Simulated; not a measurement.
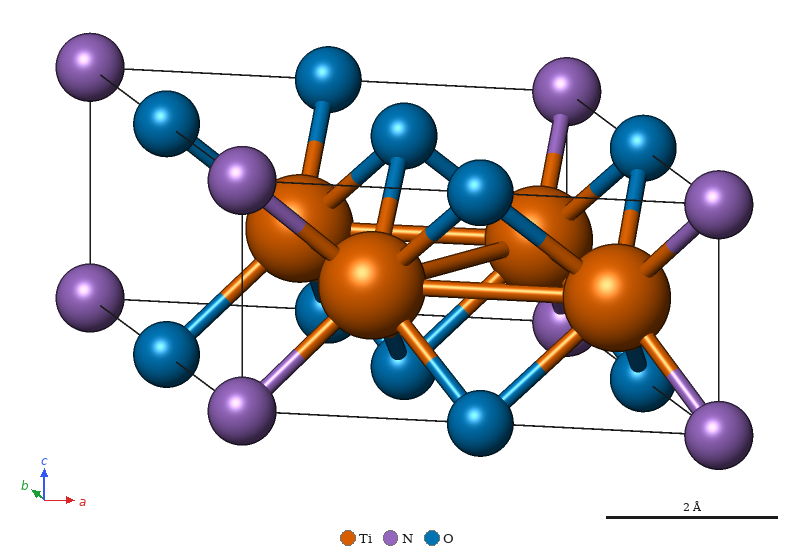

A ball-and-stick rendering, viewed slightly off an axis. The conventional unit cell is drawn as a box.

Ti4NO3, space group P-6m2 (No. 187), a = 5.700 Å, b = 5.700 Å, c = 2.785 Å, α = 90.00°, β = 90.00°, γ = 120.00°. Its origin is a structure type filled with these elements by a generator (whether the compound takes this form wasn't checked). Earlier steps of the study may have refined or changed the cell and positions. The program was used for an electronic-structure calculation on it.

This one geometry was computed with an electronic-structure code (DFT, plane waves, PAW) at three levels of theory: PBE, PBE+U (U_eff = 4.00 eV on Ti d) and PBEsol.

**Which level gives the highest pressure at this volume, and what does that say about its equilibrium volume?**

Highest: PBE+U (U_eff = 4.00 eV on Ti d) (6.6 GPa), which points to the largest equilibrium volume. Lowest, with the smallest volume: PBEsol (-8.8 GPa). Levels within 0.5 GPa of each other can't be told apart.

**How does the band gap change with the level of theory?**

All levels give a metal.

**Collect the results in a table.**

| level | cutoff (eV) | k-mesh of the run's cell | gap (eV) | pressure (GPa) |
| --- | --- | --- | --- | --- |
| PBE | 420 | 12×12×14 | metal | 0.0 |
| PBE+U (U_eff = 4.00 eV on Ti d) | 420 | 12×12×14 | metal | 6.6 |
| PBEsol | 420 | 12×12×14 | metal | -8.8 |

Gaps are taken on the k-mesh, the band path or extra points of each run.

Wall times with 8 atoms in the input: PBEsol single point, 7.3 min; PBE single point, 7.3 min; PBE+U single point, 8 min. They ran on one thread of Intel Xeon at 2.5 GHz (Skylake/Cascade Lake). Launch command: `dft run input.yaml --threads 1 --pin off --max-ram 2560MiB --backend cpu --events-out ev --progress --plain --runs-dir out`. The times give a sense of scale, and aren't a controlled comparison. The hosts were shared with other jobs. The program was a development build.
